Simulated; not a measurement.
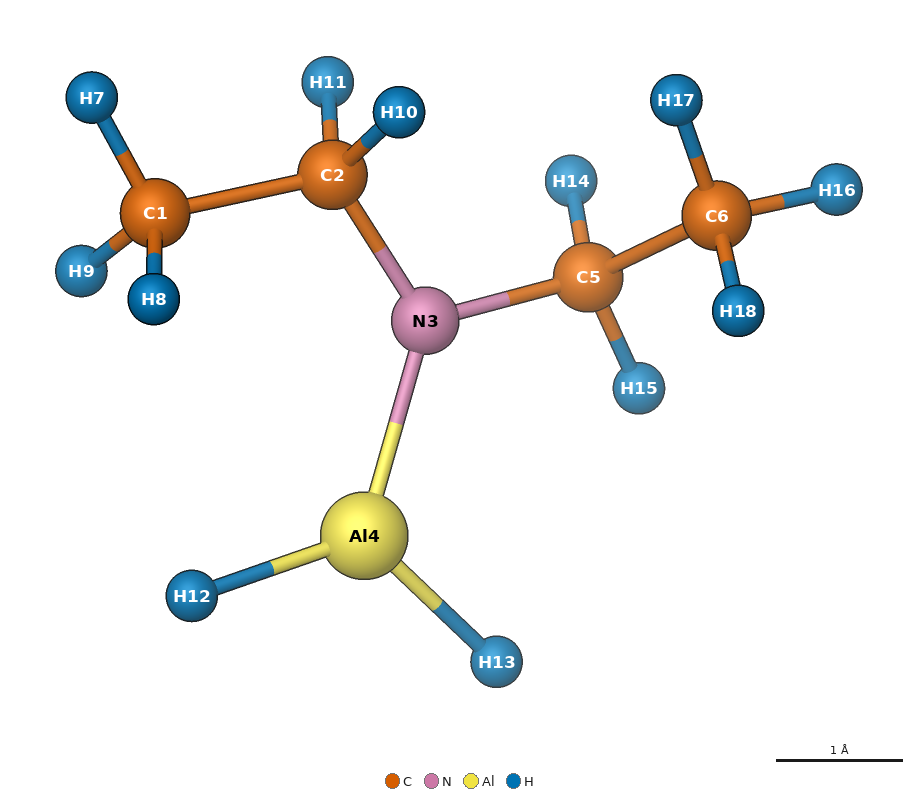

Orthographic view. Distant atoms are faded towards the background colour. The computed structure is the end point of a PBE0-D4/def2-TZVP optimisation. No frequency run is at hand to confirm it as a minimum.

List the bonded neighbours of every atom.

C1: C2, H7, H8, H9
C2: C1, N3, H10, H11
N3: C2, Al4, C5
Al4: N3, H12, H13
C5: N3, C6, H14, H15
C6: C5, H16, H17, H18
(terminal hydrogens appear only as neighbours)

Run time: the PBE0-D4/def2-TZVP relaxation behind this (18 atoms in its input) took 3.1 min of wall time on 4 threads of Arm Neoverse V2. The host was shared with other jobs. The program was a development build.
